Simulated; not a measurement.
# Ta7N8 defect cell, Ta8N7 defect cell, Ta8N7O defect cell and more: relaxing cell and atoms, part 2 of 4

Aim: for Ta7N8 defect cell, Ta8N7 defect cell, Ta8N7O defect cell and more, 4 runs in a chain (relaxing cell and atoms).

DFT PBE, scalar-relativistic, plane waves, PAW. Earlier steps stand in the parts before.

**3. Relaxing cell and atoms: Ta8N7 defect cell**

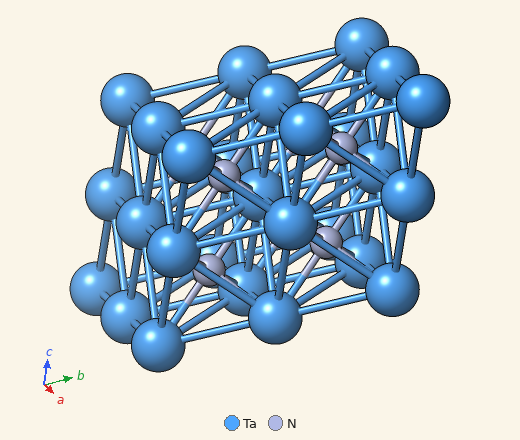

The structure of this step (tantalum blue, nitrogen light blue).

The input, input.yaml:

```yaml
crystal:
  lattice:
    - [0.0, 4.4, 4.4]
    - [4.4, 0.0, 4.4]
    - [4.4, 4.4, 0.0]
  atoms:
    - { symbol: Ta, position: [0.0, 0.0, 0.0] }
    - { symbol: Ta, position: [0.0, 0.0, 0.5] }
    - { symbol: Ta, position: [0.0, 0.5, 0.0] }
    - { symbol: Ta, position: [1.0, 0.5, 0.5] }
    - { symbol: Ta, position: [0.5, 0.0, 0.0] }
    - { symbol: Ta, position: [0.5, 1.0, 0.5] }
    - { symbol: Ta, position: [0.5, 0.5, 0.0] }
    - { symbol: Ta, position: [0.5, 0.5, 0.5] }
    - { symbol: "N", position: [0.25, 0.25, 0.75] }
    - { symbol: "N", position: [0.25, 0.75, 0.25] }
    - { symbol: "N", position: [0.25, 0.75, 0.75] }
    - { symbol: "N", position: [0.75, 0.25, 0.25] }
    - { symbol: "N", position: [0.75, 0.25, 0.75] }
    - { symbol: "N", position: [0.75, 0.75, 0.25] }
    - { symbol: "N", position: [0.75, 0.75, 0.75] }
scf:
  occupations: { method: gaussian, width: 0.1 }
output:
  forces: true
  stress: false
  eigenvalues: true
hamiltonian:
  xc: pbe
kpoints:
  mp_grid: { grid: [8, 8, 8] }
relax:
  f_tol: 0.01
  max_steps: 60
  cell: { stress_tol: 0.05 }
```

On the command line:

```bash
$ dft run input.yaml --threads 4 --pin off --max-ram 10240MiB --backend cpu --events-out ev --progress --plain --runs-dir out
```

Log:

```text
Warning: RAYON_NUM_THREADS=4 ignored (pool sized by the plan → 4); use --threads N
Engine: dft, x86_64-unknown-linux-gnu
Pseudopotentials: kind: paw
Pseudopotential: Ta, paw, valence charge 13, recommended cutoff 420 eV (normal), Ta.paw
Pseudopotential: N, paw, valence charge 5, recommended cutoff 420 eV (normal), N.paw
Functional definition: PBE
  parameter kappa = 0.804
  parameter beta = 0.06672455060314922
  exchange = pbe_x(kappa = kappa, mu = beta*pi^2/3)
  correlation = pbe_c(beta = beta)
Crystal: 15 atoms, lattice volume = 170.368 Å³
Basis set: ecut = 420 eV, 3383 PW (Γ), exchange–correlation on 90×90×90 points (8 copies of the dense FFT grid, shifted against one another)
Bands: 85, of which v1, the nominal top of the filled ones, is band 70 counted from 1 (69 counted from 0)
Symmetry: 48 space group operations
Space group: Fm-3m (ITA 225), of the structure as read, at distance tolerance 5.5e-5 Å
k-points: 29 of 512
Non-local potential: Ta, projectors of the file, l = 0: 3, l = 1: 2, l = 2: 2, l = 3: 1
Non-local potential: N, projectors of the file, l = 0: 2, l = 1: 2, l = 2: 1
PAW form: soft (Blöchl's): semilocal exchange-correlation on the pseudo side does not see the compensation charge
PAW one-centre angular grid: Ta, 590 points (default); XC on 64 Gauss nodes
PAW one-centre angular grid: N, 110 points (default); XC on 64 Gauss nodes
Initial density: superposition of atomic densities (neutral atoms: chi_scale 0, normalization atom), corrected by the library's trained network
Initial wavefunctions: pseudopotential atomic-orbital guess
Functional: x = pbe(κ = 0.804, μ = 0.2195149727645171), c = pbe(β = 0.06672455060314922)
SCF iter   1: F=—  HF=-82158.754739 eV  |F-HF|=—  |Δ(HF+E_count)|=         —  Δρ=8.32e-3  dr2=2.75e-1  ethr=1.77e-3  ⟨swp⟩=5.9  Hψ=9362  notcnv=0
preconditioner: auto → Kerker (q_TF=auto, 2.637 Å⁻¹)  [metal: Δε(μ)=0.013 eV  Ē_g=9.216 eV  σ=0.100 eV  W_gap=0.07  n_scr=58 (ndim 8)  ℏωp=24.6 eV  f_vac=0.000  D(μ)=6.79/eV (n_scr^D=58)]
SCF iter   2: F=—  HF=-82158.720873 eV  |F-HF|=—  |Δ(HF+E_count)|=   3.39e-2  Δρ=4.30e-3  dr2=9.81e-2  ethr=1.98e-4  ⟨swp⟩=1.3  Hψ=2961  notcnv=0
SCF iter   3: F=—  HF=-82158.701733 eV  |F-HF|=—  |Δ(HF+E_count)|=   1.91e-2  Δρ=1.04e-3  dr2=6.64e-3  ethr=7.06e-5  ⟨swp⟩=2.0  Hψ=2997  notcnv=0
SCF iter   4: F=—  HF=-82158.700188 eV  |F-HF|=—  |Δ(HF+E_count)|=   1.55e-3  Δρ=2.54e-4  dr2=1.75e-4  ethr=4.78e-6  ⟨swp⟩=2.0  Hψ=3407  notcnv=0
SCF iter   5: F=—  HF=-82158.700174 eV  |F-HF|=—  |Δ(HF+E_count)|=   1.36e-5  Δρ=8.60e-5  dr2=1.28e-5  ethr=1.26e-7  ⟨swp⟩=2.0  Hψ=3528  notcnv=0
SCF iter   6: F=—  HF=-82158.700360 eV  |F-HF|=—  |Δ(HF+E_count)|=   1.86e-4  Δρ=1.20e-5  dr2=2.88e-7  ethr=9.18e-9  ⟨swp⟩=2.0  Hψ=3396  notcnv=0  defer=50
SCF iter   7: F=-82158.700360 eV  HF=-82158.700360 eV  |F-HF|=2.95e-9  |Δ(HF+E_count)|=   1.18e-9  Δρ=2.21e-6  dr2=8.28e-9  ethr=7.19e-11  ⟨swp⟩=11.6  Hψ=10937  notcnv=0
SCF 1 converged in 7 iterations: F = -82158.700360 eV  dr2 = 8.28e-9
relax step   1: F+E_penalty+E_count = -82158.70035987 eV  Δ(F+E_penalty+E_count) = +0.000e0 eV  max|allowed force component| = 1.295e0 eV/Å  Δτ_max = 0.0000 Å  P = -0.354 GPa  Ω = 170.368 Å³  (7 SCF iters, dr2 threshold 1.00e-7 eV, accepted)
[... from here on, the SCF cycles and remarks between the steps are left out ...]
relax step   2: F+E_penalty+E_count = -82159.23098852 eV  Δ(F+E_penalty+E_count) = -5.306e-1 eV  max|allowed force component| = 5.529e-1 eV/Å  Δτ_max = 0.1001 Å  P = +5.425 GPa  Ω = 167.084 Å³  energy of the carried Pulay correction = +9.211e-3 eV  (7 SCF iters, dr2 threshold 1.50e-6 eV, accepted)
relax step   3: F+E_penalty+E_count = -82159.22773631 eV  Δ(F+E_penalty+E_count) = +3.252e-3 eV  max|allowed force component| = 9.349e-1 eV/Å  Δτ_max = 0.0871 Å  P = -1.506 GPa  Ω = 171.846 Å³  energy of the carried Pulay correction = -4.087e-3 eV  (8 SCF iters, dr2 threshold 1.50e-6 eV, accepted)
relax step   4: F+E_penalty+E_count = -82159.35095994 eV  Δ(F+E_penalty+E_count) = -1.232e-1 eV  max|allowed force component| = 8.794e-2 eV/Å  Δτ_max = 0.0479 Å  P = -0.425 GPa  Ω = 170.404 Å³  energy of the carried Pulay correction = -1.013e-4 eV  (7 SCF iters, dr2 threshold 1.50e-6 eV, accepted)
relax step   5: F+E_penalty+E_count = -82159.35282884 eV  Δ(F+E_penalty+E_count) = -1.869e-3 eV  max|allowed force component| = 1.004e-3 eV/Å  Δτ_max = 0.0048 Å  P = -0.054 GPa  Ω = 170.271 Å³  energy of the carried Pulay correction = +2.693e-4 eV  (6 SCF iters, dr2 threshold 4.83e-7 eV, accepted)
relax step   6: F+E_penalty+E_count = -82159.35290973 eV  Δ(F+E_penalty+E_count) = -8.089e-5 eV  max|allowed force component| = 1.483e-5 eV/Å  Δτ_max = 0.0000 Å  P = -0.002 GPa  Ω = 170.244 Å³  energy of the carried Pulay correction = +3.454e-4 eV  (6 SCF iters, dr2 threshold 7.22e-9 eV, accepted)
relax step   7: F+E_penalty+E_count = -82159.35247471 eV  Δ(F+E_penalty+E_count) = +4.350e-4 eV  max|allowed force component| = 5.435e-6 eV/Å  Δτ_max = 0.0000 Å  P = -0.007 GPa  Ω = 170.244 Å³  stress off target by 6.81e-3 GPa  SCF on the basis re-selected at this cell (its energy is not comparable with the rows above)  (8 SCF iters)
basis re-selected at this cell: Δ(F+E_penalty+E_count) = +4.350e-4 eV, ΔP = -0.005 GPa vs the last step (what re-selecting the basis moved, of the pressure what is left beyond the Pulay correction that the steps carried, after the strain that the cell walked since its last selection, with what the two solves' SCF thresholds leave and, on support functions, any second-order correction that the steps lacked; it is no measure of the basis error at this ecutwfc). This SCF's stress stands 6.81e-3 GPa from its target on what of the cell is left free (relax.cell.stress_tol is 5.00e-2 GPa) and its largest allowed force component is 5.43e-6 eV/Å (relax.f_tol is 1.00e-2 eV/Å): within both
SCF converged after 8 iterations
Free energy (F): -82159.352475 eV
Harris-Foulkes:  -82159.352475 eV  (|F-HF|=1.46e-11)
Internal energy: -82159.320050 eV  (E = F + TS)
E sigma→0 (E₀):  -82159.336263 eV
Entropy (-TS):   -0.032424 eV (-2.162 meV/atom)
Fermi energy:    20.651343 eV
--- Per-component energies (eV) ---
  E_band       = -477.856204
  E_kinetic    = 3864.658721
  E_local      = -4798.771561  (includes V_loc(G=0)·N_el)
  E_nonlocal   = 433.140606
  E_hartree    = 1622.203471
  E_xc         = -2177.776360
  E_vxc        = -2180.346831  (∫ρ·V_xc dr)
  E_paw        = -68065.975781  (= ΣΔE_a)
  E_vpaw       = -1040.945728  (= ΣTr[D̂ρ^β])
  E_aug_tail   = 0.001645  (compensation charges beyond the density's cutoff)
  E_ewald      = -13036.800793
  E_smearing   = -0.032424  (= −TS)
  E_closure    = 0.000000  (closes the sum)
  Σ components = -82159.352475   (vs F -82159.352475, Δ=0.00e0)
--- Forces (eV/Å), atoms counted from 1 ---
  atom   1  Ta     0.00000000     0.00000000     0.00000000
  atom   2  Ta     0.00000000     0.00000000    -0.00000543
  atom   3  Ta    -0.00000000    -0.00000543     0.00000000
  atom   4  Ta     0.00000543    -0.00000000    -0.00000000
  atom   5  Ta    -0.00000543     0.00000000     0.00000000
  atom   6  Ta    -0.00000000     0.00000543    -0.00000000
  atom   7  Ta    -0.00000000    -0.00000000     0.00000543
  atom   8  Ta    -0.00000000    -0.00000000    -0.00000000
  atom   9  N      0.00000000    -0.00000000    -0.00000000
  atom  10  N      0.00000000    -0.00000000    -0.00000000
  atom  11  N      0.00000000    -0.00000000     0.00000000
  atom  12  N      0.00000000    -0.00000000     0.00000000
  atom  13  N      0.00000000    -0.00000000     0.00000000
  atom  14  N      0.00000000    -0.00000000     0.00000000
  atom  15  N     -0.00000000     0.00000000     0.00000000
  max |Σ_I F_I| component: 1.04e-17 eV/Å
--- Stress (GPa, compression-positive) ---
       -0.006806      -0.000000       0.000000
        0.000000      -0.006806       0.000000
        0.000000       0.000000      -0.006806
  P = ⅓ Tr σ = -0.0068 GPa (-0.068 kbar)
--- Band table (eV; the first three rows and the last of 29) ---
  k-point 0: bands = ["-48.8687", "-48.8672", "-48.0723", "-48.0241", "-48.0241", "-48.0241", "-47.9996", "-47.9996", "-15.6890", "-15.6890", "-15.6890", "-15.5675", "-15.5675", "-15.5675", "-14.8980", "-14.8573", "-14.8573", "-14.8573", "-14.8522", "-14.8522", "-14.8522", "-14.7018", "-14.7018", "-14.7018", "-14.4680", "-14.4680", "-14.4680", "-14.2355", "-14.2355", "-14.2355", "-14.1486", "-14.1486", "2.3375", "3.3468", "3.3468", "5.0660", "5.0660", "5.0660", "5.2921", "10.5670", "11.1531", "11.1531", "11.1531", "13.2618", "13.2618", "13.5464", "13.5464", "13.5464", "14.2107", "14.2107", "14.2107", "15.7824", "15.7824", "15.7824", "15.8286", "15.8286", "15.8286", "16.2557", "16.2557", "16.2557", "16.8681", "16.9754", "16.9754", "16.9754", "19.2661", "19.2661", "19.2661", "20.8453", "20.8453", "20.8453", "21.3351", "21.3351", "22.6619", "22.6619", "22.6619", "22.7979", "23.1509", "23.1509", "23.2508", "23.5168", "23.5525", "23.5525", "23.5525", "23.5682", "23.5682"]
[... 3 lines left out ...]
--- Relaxed structure (6 steps of the walk, 6 accepted, 1 SCFs on fresh bases) ---
  F+E_penalty+E_count = -82159.35247471 eV   max|allowed force component| = 5.435e-6 eV/Å   (the final SCF, on the basis selected at the relaxed cell)
  cell:  # Å, volume = 170.2437 Å³
    - [1.4155580262975047e-33, 4.398929925984634, 4.398929925984634]
    - [4.398929925984634, 4.346989431477062e-34, 4.398929925984634]
    - [4.398929925984634, 4.398929925984634, 7.770442350165775e-34]
  atoms:
    - { symbol: Ta, position: [-4.205390244792259e-19, 2.102695122396128e-19, -2.407412430484045e-34] }
    - { symbol: Ta, position: [0.01636766914767146, 0.01636766914767146, 0.4836323308523285] }
    - { symbol: Ta, position: [0.01636766914767146, 0.4836323308523285, 0.016367669147671432] }
    - { symbol: Ta, position: [1.0163676691476717, 0.4836323308523284, 0.48363233085232826] }
    - { symbol: Ta, position: [0.4836323308523285, 0.01636766914767146, 0.016367669147671432] }
    - { symbol: Ta, position: [0.4836323308523284, 1.0163676691476717, 0.48363233085232826] }
    - { symbol: Ta, position: [0.4836323308523284, 0.4836323308523284, 0.01636766914767157] }
    - { symbol: Ta, position: [0.49999999999999994, 0.49999999999999994, 0.49999999999999994] }
    - { symbol: N, position: [0.24999999999999997, 0.24999999999999997, 0.7499999999999999] }
    - { symbol: N, position: [0.24999999999999997, 0.7499999999999999, 0.24999999999999994] }
    - { symbol: N, position: [0.2499999999999999, 0.75, 0.75] }
    - { symbol: N, position: [0.7499999999999999, 0.24999999999999997, 0.24999999999999994] }
    - { symbol: N, position: [0.75, 0.2499999999999999, 0.75] }
    - { symbol: N, position: [0.75, 0.75, 0.2499999999999999] }
    - { symbol: N, position: [0.75, 0.75, 0.75] }
```

Wall time 39 s (4 threads of Intel Xeon Platinum 8488C (Sapphire Rapids), shared host); peak memory 0.87 GiB.

Step by step:

```
step  E - E(step 1) (eV/cell)  largest force component (eV/Å)  pressure (GPa)  volume (Å³)
   1                   0.0000                          1.2950           -0.35       170.37
   2                  -0.5306                          0.5529            5.42       167.08
   3                  -0.5274                          0.9349           -1.51       171.85
   4                  -0.6506                          0.0879           -0.43       170.40
   5                  -0.6525                          0.0010           -0.05       170.27
   6                  -0.6525                          0.0000            0.00       170.24
   7                  -0.6521                          0.0000           -0.01       170.24
```

Step 1 is the start. Step 7 repeats the geometry before it on a plane-wave basis chosen anew for that cell, so its energy need not be comparable with the rows above. The walk judges its steps with a correction for the finite basis (Pulay term) that this column leaves out, so accepted steps can climb here and lower ones be refused.

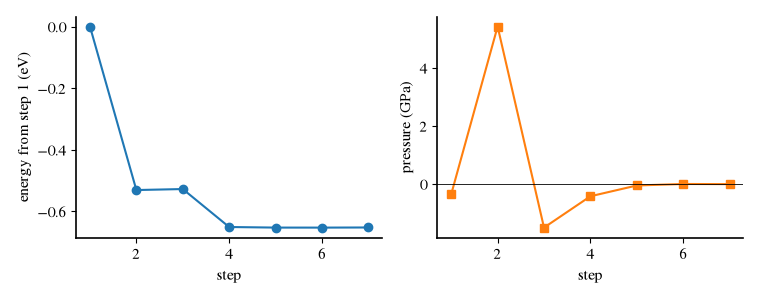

Energy and pressure along the relaxation.

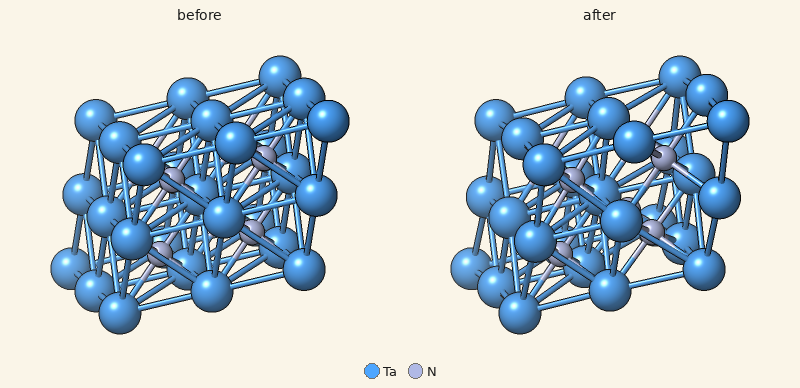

Before and after, at one scale.

|  | before | after | change |
| --- | --- | --- | --- |
| a (Å) | 6.223 | 6.221 | 0.0 % |
| b (Å) | 6.223 | 6.221 | 0.0 % |
| c (Å) | 6.223 | 6.221 | 0.0 % |
| volume (Å³/atom) | 11.36 | 11.35 | -0.1 % |
| shortest distance (Å) | 2.200 | 2.199 | 0.0 % |
| space group (0.01 Å) | Fm-3m | Fm-3m | same |

Forces and stress were held to the start's 48 operations: a distortion of lower symmetry was not tested.

[end of part 2 of 4]
